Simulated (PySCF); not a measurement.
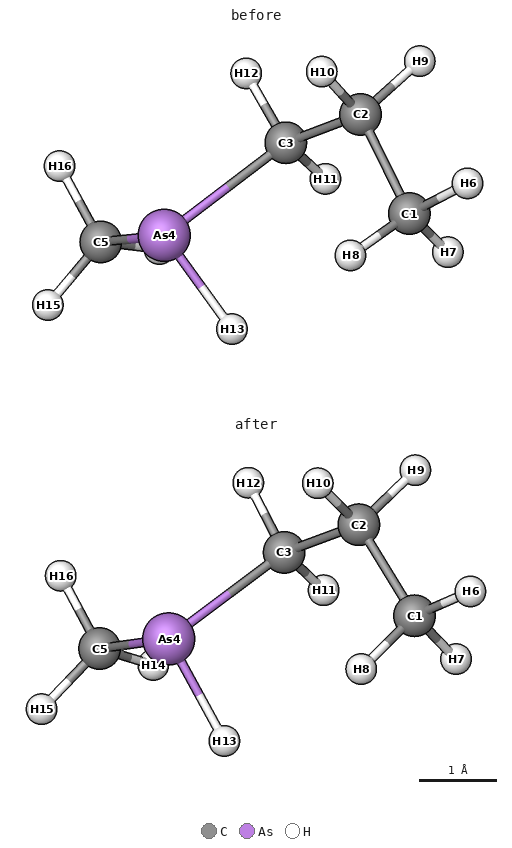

The structure of C₄H₁₁As before (top) and after (bottom) a relaxation, at one scale.

The picture is a ball-and-stick view, seen from a free direction.

The start comes from GFN2-xTB. Its atoms were then displaced at random by about 0.03 Å.

All numbers below come from PBE0-D3(BJ)/def2-SVP geometry optimisation, gas phase (PySCF 2.14.0, density-fitted response routines). 

**What changed between the two?**

After 6 geometry steps the energy has fallen by 0.747 eV. The largest move after the best rigid fit is that of H8, 0.16 Å. By element the largest moves are H 0.16 Å, C 0.12 Å, As 0.09 Å. Among the contacts that change: As4–C5 1.865 → 1.969 Å, C3–As4 2.068 → 1.983 Å, C1–H6 1.173 → 1.100 Å, C1–H7 1.032 → 1.102 Å. Bond angles that change, for instance: H7–C1–H8 116.3° → 107.4°, C2–C1–H6 103.1° → 111.4°, C3–As4–H13 90.3° → 96.3°. The run took 60 s on 1 thread of Arm Neoverse V1, with other jobs on the host.
